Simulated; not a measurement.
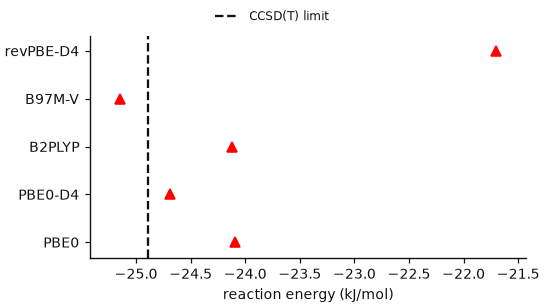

Electronic reaction energy of CH₄F₂OSi (FCO[SiH2]F) + SiH₄O₂ (O[SiH2]O) → Si₂H₅O₂F (O[SiH2]O[SiH2]F) + CH₃FO (OCF) (SMILES in brackets) at several levels (functionals in def2-TZVPP unless a basis is named), isolated molecules at PBE0-D4 triple-zeta geometries, minima by their frequencies, no zero-point or thermal terms. The line is frozen-core CCSD(T) at the basis limit (MP2 extrapolated from triple and quadruple zeta, plus CCSD(T) less MP2 in a smaller set). B2PLYP holds a correlation term that converges slowly with the basis, so part of the distance to the limit is basis error. No dispersion term is added to B2PLYP and PBE0.

What range do the values span, the line included?

From −25.1 kJ/mol (B97M-V) to −21.7 kJ/mol (revPBE-D4).

Which level comes closest to the line (CCSD(T) limit), and which misses most?

Closest PBE0-D4 (−24.7 kJ/mol), against −24.9 kJ/mol; farthest revPBE-D4 (−21.7 kJ/mol).

Known limits of this run: one conformer of each flexible molecule.
